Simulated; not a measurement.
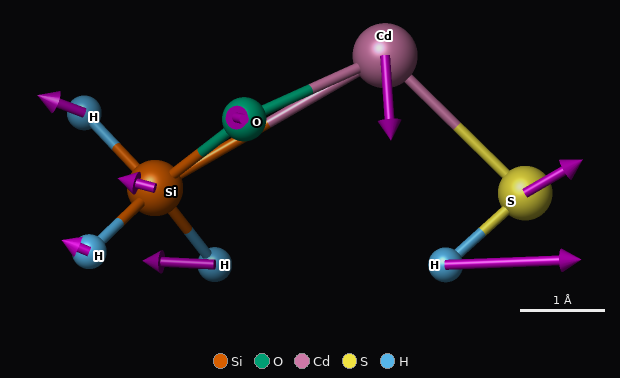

A relaxation of CdSiH4SO. The starting structure is drawn; purple arrows show the displacements, at their true length. The two geometries are superimposed by the best rigid fit.

Style: ball-and-stick. Shown face on.

The start comes from GFN2-xTB.

Level of theory: RKS PBE0-D4/def2-TZVP. Set-up: force threshold 0.005 eV/Å; at most 150 steps.

Which element moves most?

Hydrogen: up to 1.68 Å, against 1.04 Å for cadmium.

What did the optimiser do to the structure, and how much energy did it gain?

The atom that moves furthest after the best rigid fit is an H atom (1.68 Å). By element the largest moves are H 1.68 Å, Cd 1.04 Å, S 0.81 Å, O 0.49 Å, Si 0.48 Å. Among the contacts that change: Cd–Si 3.184 → 3.336 Å, Cd–S 2.354 → 2.313 Å, Cd–O 1.992 → 1.962 Å, H–Si 1.462 → 1.492 Å. Among the angles between lasting bonds that change: O–Cd–S 110.1° → 176.8°, Si–O–Cd 124.5° → 136.9°, Cd–S–H 86.3° → 93.4°. The energy falls by 1.075 eV in 23 accepted moves (31 points after the start). The largest force component goes from 0.94 to 0.0026 eV/Å. The line search rejected the trial steps at points 14, 16, 18, 19, 25, 26, 29, 30 of the run, counted from 0. The forces were under the threshold at step 15 (counted from 0), but the run went on from there. The run took 84 s on 4 threads of Arm Neoverse V2, on a shared host.
